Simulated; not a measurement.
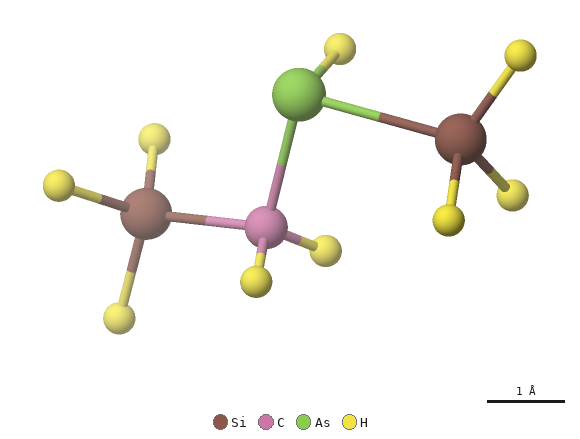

CH9AsSi2 (coarse preliminary run), before the relaxation. A ball-and-stick model, seen at a tilt.

The start comes from a force field.

These are results of RKS PBE-D4/def2-SVP, not measurements.

Input
```yaml
crystal:
  periodic: [false, false, false]
  atoms:
    - {symbol: Si, position_ang: [-0.432200, 2.265500, -0.265700]}
    - {symbol: C, position_ang: [-0.593300, 0.459700, -0.043200]}
    - {symbol: As, position_ang: [1.070800, -0.197200, 0.705100]}
    - {symbol: Si, position_ang: [0.570000, -2.413200, 0.442700]}
    - {symbol: H, position_ang: [-1.742500, 2.798600, -0.859900]}
    - {symbol: H, position_ang: [-0.236600, 2.971900, 1.019400]}
    - {symbol: H, position_ang: [0.650400, 2.624000, -1.193400]}
    - {symbol: H, position_ang: [-1.385100, 0.248600, 0.645200]}
    - {symbol: H, position_ang: [-0.776600, -0.000100, -0.982500]}
    - {symbol: H, position_ang: [1.832400, -0.149700, -0.641600]}
    - {symbol: H, position_ang: [1.659900, -3.281500, 0.685200]}
    - {symbol: H, position_ang: [0.004300, -2.622400, -0.900200]}
    - {symbol: H, position_ang: [-0.601000, -2.739000, 1.403600]}
basis:
  gaussian: {orbitals: def2-SVP}
hamiltonian: {xc: pbe, dispersion: d4}
relax: {f_tol: 0.03, max_steps: 200}
```

Command:
```bash
dft run in.yaml --threads 4 --pin off --events-out ev --progress --plain --max-ram 10444MiB
```

Predict the outcome.

Answer. The energy falls by 0.397 eV in 3 geometry steps. The largest force component goes from 2.2 to 0.03 eV/Å. The largest move after the best rigid fit is that of H12, 0.18 Å. Largest moves by element: H 0.18 Å, Si 0.14 Å, As 0.07 Å, C 0.06 Å. Among the contacts that change: As3–Si4 2.287 → 2.389 Å, Si4–H11 1.414 → 1.507 Å, C2–As3 1.939 → 2.015 Å, Si1–C2 1.827 → 1.895 Å. Among the angles between lasting bonds that change: Si1–C2–As3 107.8° → 112.0°, H12–Si4–H13 104.2° → 108.4°, As3–Si4–H12 109.1° → 112.8°.

Final geometry:

```xyz
13

Si   -0.4912    2.3871   -0.3057
C    -0.5905    0.5160   -0.0242
As    1.1130   -0.2207    0.7593
Si    0.5344   -2.5133    0.4198
H    -1.7767    2.8995   -0.9012
H    -0.2476    3.0913    1.0019
H     0.6378    2.7178   -1.2462
H    -1.3978    0.3065    0.7099
H    -0.8548   -0.0052   -0.9674
H     1.9122   -0.1811   -0.5598
H     1.7180   -3.4028    0.6981
H     0.0221   -2.7874   -0.9711
H    -0.5585   -2.8425    1.4014
```

After the run, drawn alike:

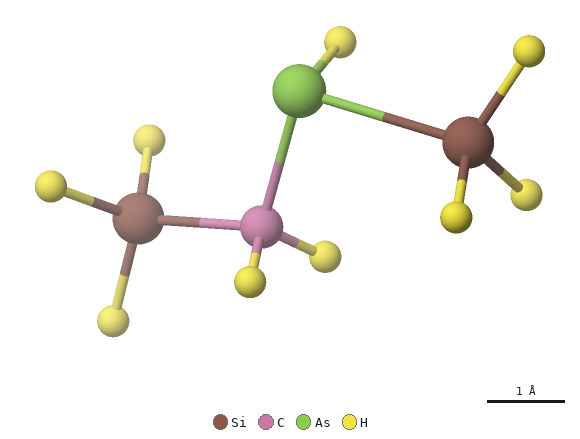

The run behind this (13 atoms in its input) took 8.1 s (wall time) on 4 threads of Arm Neoverse V1. The host was shared, so the time is rough. The program was a development build.
